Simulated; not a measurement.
## Electronic structure of C4H6Li (charge +1) in real space

| atom | x (Å) | y (Å) | z (Å) |
| --- | --- | --- | --- |
| C | 1.2383 | 0.1822 | -0.4061 |
| C | 1.3197 | -0.5805 | -1.5153 |
| C | 0.0365 | 0.3685 | 0.4292 |
| C | -1.2330 | 0.1008 | 0.0636 |
| Li | -0.2200 | 1.5014 | -1.5316 |
| H | 2.1413 | 0.7022 | -0.0650 |
| H | 0.4928 | -1.2113 | -1.8642 |
| H | 2.2560 | -0.6508 | -2.0755 |
| H | 0.2106 | 0.8005 | 1.4207 |
| H | -1.4925 | -0.3670 | -0.8993 |
| H | -2.0666 | 0.2684 | 0.7500 |

Geometry: PBE0-D3(BJ)/def2-SVP.

Method: isolated molecule in a Gaussian basis; Kohn-Sham density functional theory, functional PBE0.

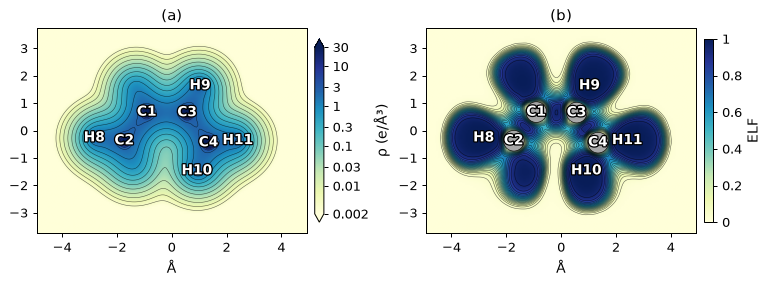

Figure 1. (a) electron density; (b) electron localisation function on the plane of atoms C3, C4 and H10. Grey discs cover the atomic cores in the ELF map.

Q: What do the fields say about this system?

A: The section cuts through C and H sites. C–C (1.35 Å): ρ at the midpoint is about 2.3 e/Å³; the ELF peaks at about 0.95 between the atoms: localised, covalent bonding. C–H (1.09 Å): ρ is about 2.1 e/Å³ halfway; the ELF climbs to about 1 towards the hydrogen, as it does in any bond to H; an ordinary covalent bond to hydrogen. C–C (1.48 Å): the density is about 1.8 e/Å³ at the midpoint; the ELF peaks at about 0.95 between the atoms; a shared electron pair.

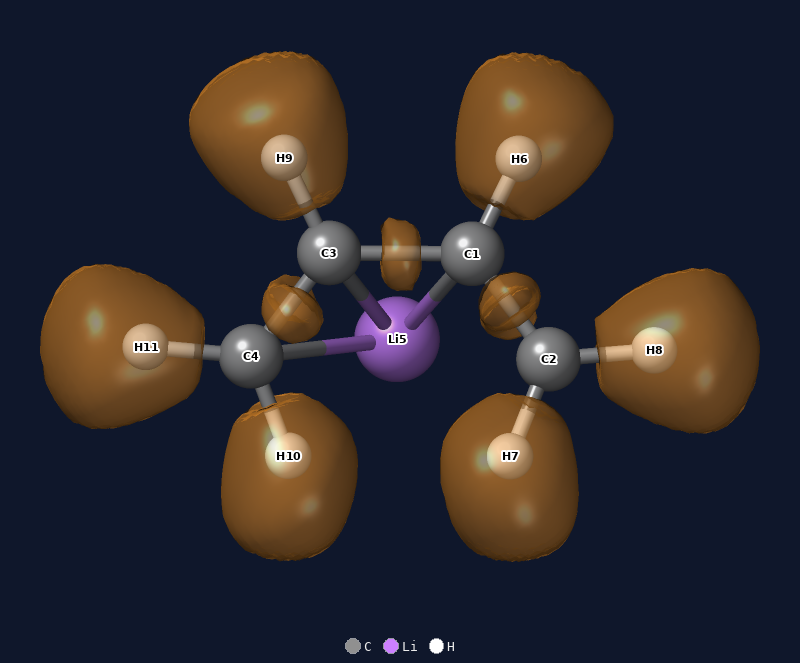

Figure 2. Isosurface of the electron localisation function at 0.85 (orange), seen across its widest extent. Core shells and regions of very low density are left out.

Q: Where are the electrons localised?

A: At this value the surface marks out three regions between bonded C–C atoms (shared pairs) and six regions around hydrogen nuclei.


 C–Li (2.27 Å): the ELF peaks at about 0.70 in the valence shell of C, 0.8 Å from its nucleus, and is about 0.50 at the midpoint.

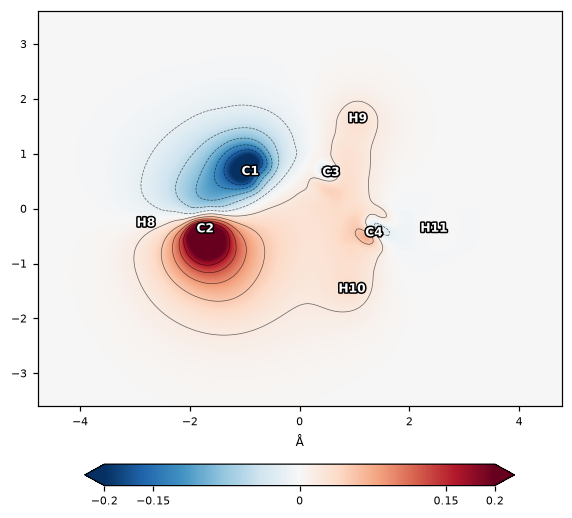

Figure 3. The HOMO on the plane of atoms C3, C4 and H10 (values in Å⁻³ᐟ²; the overall sign is arbitrary).

Q: Where does this orbital lie, and at what energy?

A: By Hirshfeld shares it lies mainly on C4 (about 25 %), C2 (about 25 %), C1 (about 15 %) and C3 (about 15 %). Its energy is −12.43 eV.

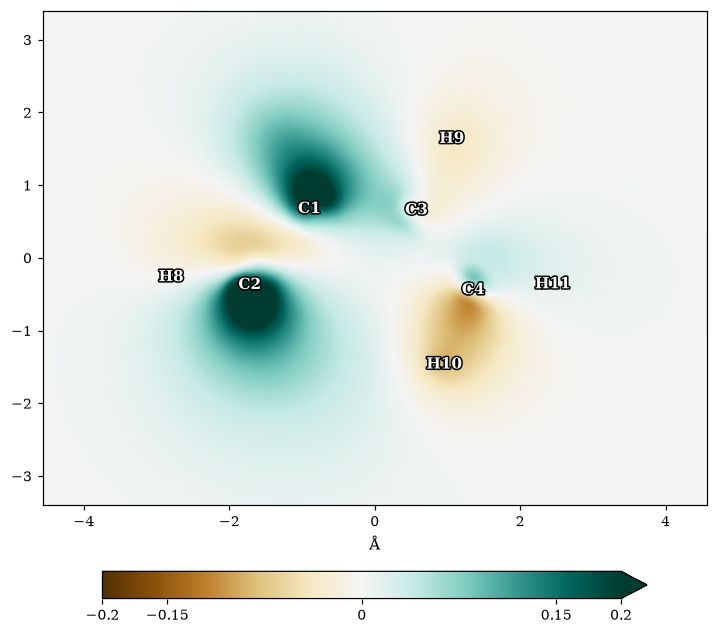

Figure 4. The LUMO on the plane of atoms C3, C4 and H10 (values in Å⁻³ᐟ²; the overall sign is arbitrary).

Q: What is the character of this orbital?

A: Its weight (Hirshfeld) is mainly on C2 (about 20 %), C4 (about 20 %), C1 (about 15 %), C3 (about 15 %) and Li5 (about 10 %). Its energy is −6.83 eV.

The run behind this (11 atoms in its input) took 6 s (wall time) on 2 threads of Arm Neoverse V2. The command was `dft run input.yaml --threads 2 --pin off --max-ram 4350MiB --events-out events.jsonl --progress --plain --runs-dir runs`. The host was shared, and the program was a development build.
